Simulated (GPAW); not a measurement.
# Polarising 1T-SrI2 monolayer with a field along the normal

The dipole of the cell at several fields, atoms fixed. What does the strongest field give, and what length does the slope stand for?

Set-up. GPAW 26.7.0, plane waves (400 eV), PAW setups, PBE, 9×9 mesh, a dipole layer in the vacuum; geometry relaxed without an applied field with GPAW. The cell's area is 20.34 Å², and e/ε0 = 180.95 V Å.

Results, with one row withheld:

| field (V/Å) | dipole (e Å) |
| --- | --- |
| −0.2 | −0.1107 |
| −0.1 | −0.0553 |
| −0.05 | −0.0277 |
| 0.05 | 0.0277 |
| 0.1 | 0.0553 |
| 0.2 | 0.1107 |
| 0.3 | ? |

**Question.** What is the dipole at 0.3 V/Å?

A: A line through the 6 points has the slope α = 0.553 e Å per V/Å and the intercept p₀ = 0.0000 e Å (r.m.s. residual 3.1e−05). At 0.3 V/Å it gives p = 0.0000 + 0.553 × 0.3 = 0.1660 e Å; the run gives 0.1660 e Å, so the response stays linear to 0.0 % of the induced part. Dividing by ε0 and the area: α/(ε0 A) = 0.553 × 180.95 / 20.34 = 4.92 Å, against 3.58 Å between the outer nuclei. For a gapped layer this length is t(1 − 1/ε), so it fixes ε only once a thickness t is chosen.

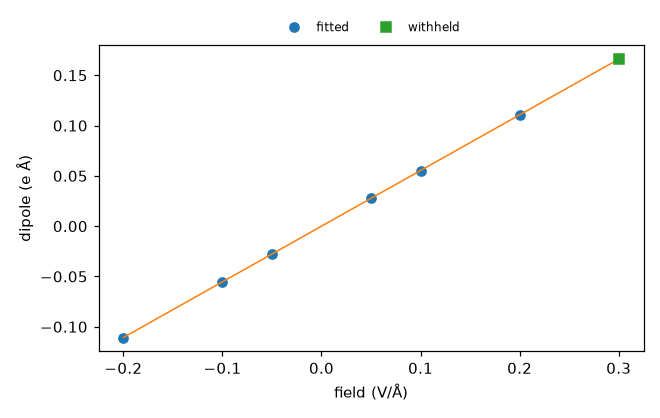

The line and the withheld run.

Caveats: This is the electronic response alone; ions that move would add to it in polar layers. No run was spin-polarised, so magnetic states weren't tested. Spin-orbit coupling is left out, which matters for the heavier atoms here.

Wall times in the study that this comes from, which may hold more runs than are used here (GPAW, PBE, SrI2, 3 atoms, k-mesh 9×9), all on 1 thread of Intel Xeon Platinum 8259CL at 2.50GHz (Skylake/Cascade Lake), shared host:

| run | cutoff | runs | wall time |
| --- | --- | --- | --- |
| relaxation | 600 eV | 1 | 10 min |
| whole script | 400 eV | 8 | 45 s to 2 min each |
